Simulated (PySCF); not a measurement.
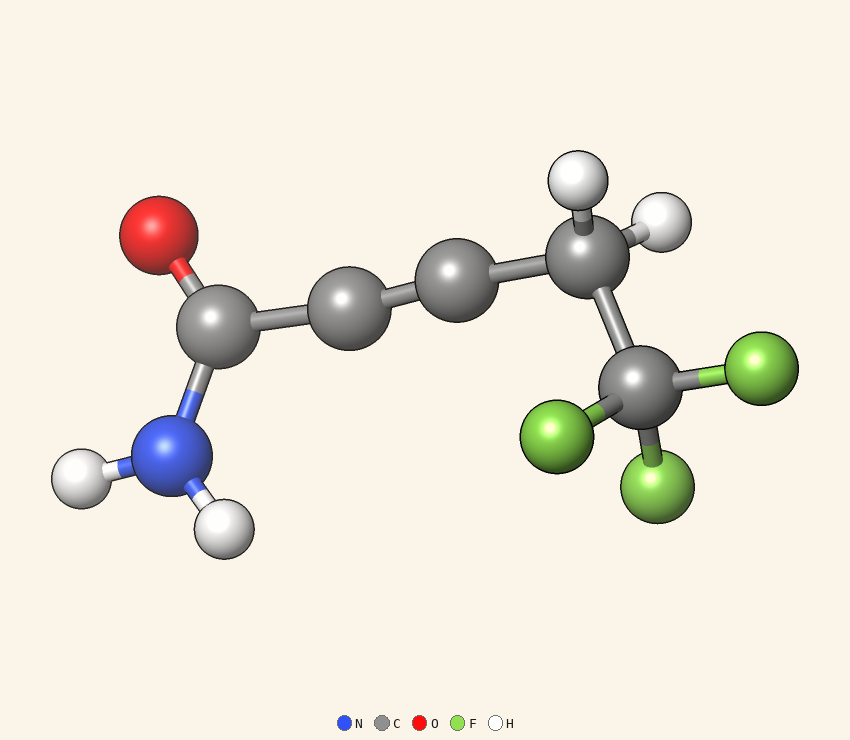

The geometry was computed by an optimisation with GFN2-xTB. No frequency run is at hand to confirm it as a minimum.

Draw it as a skeletal formula.

SMILES: NC(=O)C#CCC(F)(F)F

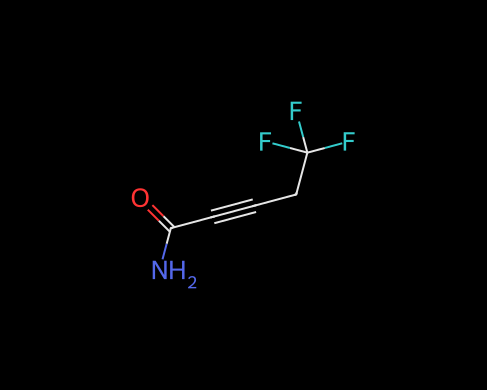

The TDDFT B3LYP/def2-SVPD run behind this (14 atoms in its input) took 84 s on one thread (processor not recorded).
